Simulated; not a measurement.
ZrH₂SF₄: several calculations on one system

**1. Relaxation**

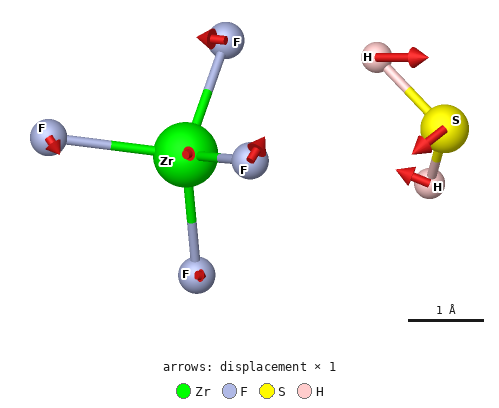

A relaxation of ZrH2SF4. The starting structure is drawn; red arrows show the displacements, at their true length. The two geometries are superimposed by the best rigid fit.

A ball-and-stick model, seen at a tilt.

The run was meant to prepare an end point of a later path (reaction) calculation, from a guessed geometry; whether the relaxed structure still is that end point isn't judged here.

Theory: RHF/def2-SVP.

Input file:
```yaml
crystal:
  periodic: [false, false, false]
  atoms:
    - { symbol: Zr, position_ang: [0.219678, 0.080222, -0.193667] }
    - { symbol: F, position_ang: [-0.079281, -0.103513, 1.726435] }
    - { symbol: F, position_ang: [2.091148, -0.05337, -0.453428] }
    - { symbol: F, position_ang: [-0.290307, 1.77886, -0.867864] }
    - { symbol: F, position_ang: [-0.55868, -1.355124, -1.163897] }
    - { symbol: S, position_ang: [-3.2268, 0.095512, 1.266982] }
    - { symbol: H, position_ang: [-3.453449, -1.209552, 1.071465] }
    - { symbol: H, position_ang: [-2.17171, -0.105836, 2.118273] }
basis:
  gaussian: { orbitals: def2-SVP }
hamiltonian:
  xc: hf
relax:
  f_tol: 0.03
  max_steps: 50
```

Launched with:
```bash
dft run input.yaml --threads 2 --pin off --max-ram 3072MiB --backend cpu --events-out ev --progress --plain --runs-dir out
```

**What did the optimiser do to the structure, and how much energy did it gain?**

After 18 accepted moves (23 points after the start) the energy has fallen by 26.7 kJ/mol. Largest force component: 0.97 eV/Å at the start, 0.0031 eV/Å at the end. The line search rejected the trial steps at points 4, 11, 15, 17, 20 of the run, counted from 0. The forces were under the threshold at step 7 (counted from 0), but the run went on from there. The largest move after the best rigid fit is that of H8, 0.81 Å. Largest moves by element: H 0.81 Å, S 0.60 Å, F 0.46 Å, Zr 0.20 Å. Among the contacts that change: Zr1–S6 3.743 → 3.080 Å, Zr1–F2 1.952 → 1.914 Å, S6–H8 1.371 → 1.336 Å, Zr1–F4 1.897 → 1.911 Å. New bonds form, among them: Zr1–S6 (3.74 → 3.08 Å). Among the angles between lasting bonds that change: F4–Zr1–F5 112.6° → 117.6°, F2–Zr1–F3 106.2° → 102.2°, F2–Zr1–F5 111.6° → 115.1°. Cost: 46 s on 2 threads of Arm Neoverse V1 (shared host), peak memory 0.26 GiB.

Limits of the set-up: Hartree-Fock leaves out electron correlation.

**2. Relaxation**

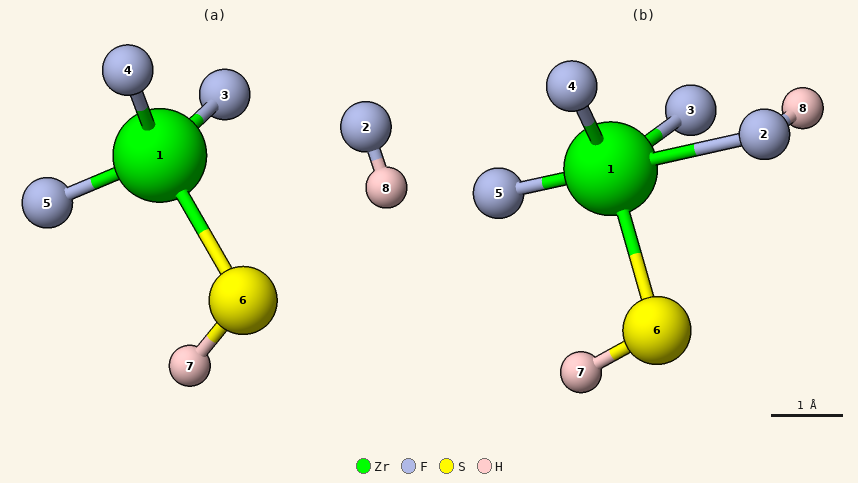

The structure of ZrH$_{2}$SF$_{4}$ before (left) and after (right) a relaxation, at one scale.

Style: ball-and-stick. Shown at a tilt.

The run was meant to prepare an end point of a later path (reaction) calculation, from a guessed geometry; whether the relaxed structure still is that end point isn't judged here.

The calculation used RHF/def2-SVP. (no spin polarisation; force threshold 0.03 eV/Å; at most 50 steps)

> Describe what moved and what it gained.

After 23 accepted moves (27 points after the start) the energy has fallen by 28.3 kJ/mol. Largest force component: 0.51 eV/Å at the start, 0.0035 eV/Å at the end. The line search rejected the trial steps at points 12, 14, 21, 24 of the run, counted from 0. The forces were under the threshold at step 7 (counted from 0), but the run went on from there. H8 moves most after the best rigid fit: 1.30 Å. By element the largest moves are H 1.30 Å, F 0.63 Å, S 0.48 Å, Zr 0.40 Å. Near-neighbour distances that change, for instance: Zr1–F2 3.170 → 2.444 Å, Zr1–H8 3.445 → 2.882 Å, Zr1–S6 2.537 → 2.491 Å, Zr1–F3 1.896 → 1.926 Å. New bonds form, among them: Zr1–F2 (3.17 → 2.44 Å). Among the angles between lasting bonds that change: F4–Zr1–F5 108.4° → 103.9°, F4–Zr1–S6 112.2° → 116.2°, Zr1–S6–H7 98.3° → 94.9°.

Limits of the set-up: the start holds two separate molecules, 2.6 Å apart at their closest, whose relative position is a soft coordinate and is computed without a dispersion correction; Hartree-Fock leaves out electron correlation.

**3. Path**

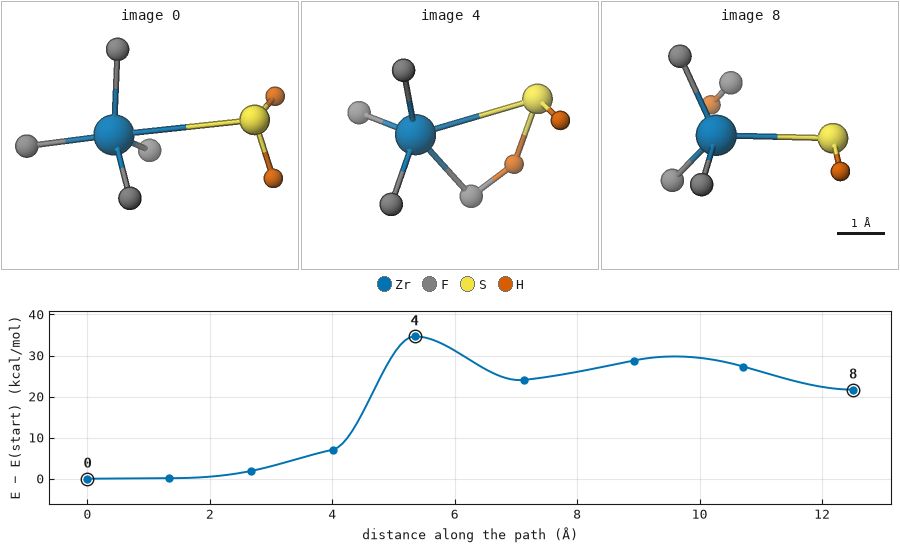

NEB run on ZrH₂SF₄. Images are numbered from 0 (start) to 8 (end). The picture is a ball-and-stick view, seen at a tilt.

Theory: RHF/def2-SVP. Settings: 7 movable images; climbing image; force threshold 0.05 eV/Å; iteration limit 60; starting path through a guess of the saddle point.

Q: What happens along the path, and what is the barrier?

A: The energy climbs by 34.7 kcal/mol to image 4 and then falls by 13.0 kcal/mol, so the end point sits at +21.7 kcal/mol. The profile has 2 maxima (images 4, 6) with a dip at image 5 (+24.1 kcal/mol), so the process runs in steps. The path has more than one stage, and so few images may leave a stage unresolved. Breaking: H–S (1.34 → 3.79 Å). Forming: F–H (3.15 → 0.91 Å). The band converged in 47 iterations. The largest component of the band force went from 480 to 0.049 eV/Å. The climbing image converged on the top of the path. Its vibrational analysis gives one imaginary mode (1333i cm⁻¹), as a transition state must have.

Limits of the set-up: Hartree-Fock leaves out electron correlation.
